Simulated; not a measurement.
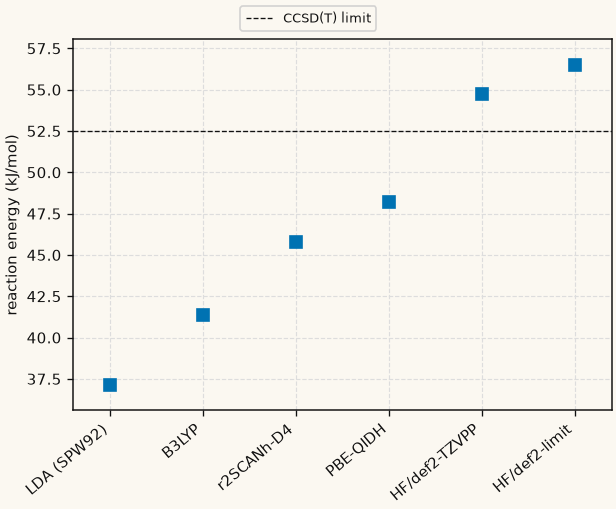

Electronic reaction energy of CH₈ClNSi₂ (CN([SiH3])[SiH2]Cl) + CH₃BFNO (OC1(F)BN1) → CH₅BFNOSi (OC1(F)NB1[SiH3]) + CH₆ClNSi (CN[SiH2]Cl) (SMILES in brackets) at several levels (functionals in def2-TZVPP unless a basis is named), isolated molecules at PBE0-D4 triple-zeta geometries, minima by their frequencies, no zero-point or thermal terms. The line is frozen-core CCSD(T) at the basis limit (MP2 extrapolated from triple and quadruple zeta, plus CCSD(T) less MP2 in a smaller set). PBE-QIDH holds a correlation term that converges slowly with the basis, so part of the distance to the limit is basis error. No dispersion term is added to B3LYP and PBE-QIDH.

### What range do the values span, the line included?

From 37.1 kJ/mol (LDA (SPW92)) to 56.5 kJ/mol (HF/def2-limit).

### What do zero-point energy and temperature add?

Zero-point change 3.5 kJ/mol; at 298.15 K and 1 bar the CCSD(T) limit plus thermal terms gives an enthalpy of reaction of 57.3 and a free energy of 53.2 kJ/mol (harmonic PBE0-D4 modes, ideal gas).

Note: one conformer of each flexible molecule.
